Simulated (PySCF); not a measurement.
CH6O2Si2, SMILES `[C-]#[O+].[SiH3]O[SiH3]`.

PySCF calculation, r2SCAN/6-311+G**, gas phase; geometry: GFN2-xTB.

Coordinates in Å:

```
C1       4.3348   -0.1025   -0.0336
O2       3.2143   -0.0127    0.0222
Si3      0.3800    0.0644    0.0104
O4      -1.2368    0.1293   -0.0204
Si5     -2.8386   -0.0723   -0.0014
H6       0.7614   -0.2770    1.3805
H7       0.8228    1.4003   -0.3837
H8       0.7812   -0.9682   -0.9452
H9      -3.4056    1.2454   -0.2794
H10     -3.2003   -0.5608    1.3285
H11     -3.1681   -1.0473   -1.0401
```

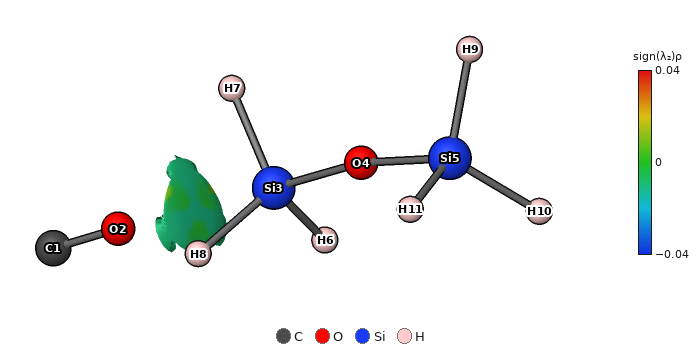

Non-covalent interaction surfaces between the fragments (reduced density gradient s = 0.4, coloured by sign(λ₂)ρ in a.u.; trimmed to the region between the fragments where ρ is under 0.06 a.u.). Fragment A: CO (atoms 1–2); fragment B: Si2H6O.

Interpret the surfaces between the fragments.

Answer. Bond critical points between the fragments: O2···Si3, 2.83 Å, ρ = 0.011 a.u. It is weak and appears green (van der Waals range). The pose is a local one from a semi-empirical search, not shown to be the most stable.

How strongly are they bound?

Answer. The counterpoise-corrected interaction energy of the frozen fragments is +0.1 kcal/mol without dispersion correction and −0.2 kcal/mol with D3(BJ). The pair geometry is semi-empirical, not a minimum at this level.

Cost of the run: 120 s on 1 thread of Arm Neoverse V2 (shared host), peak memory 0.67 GiB.
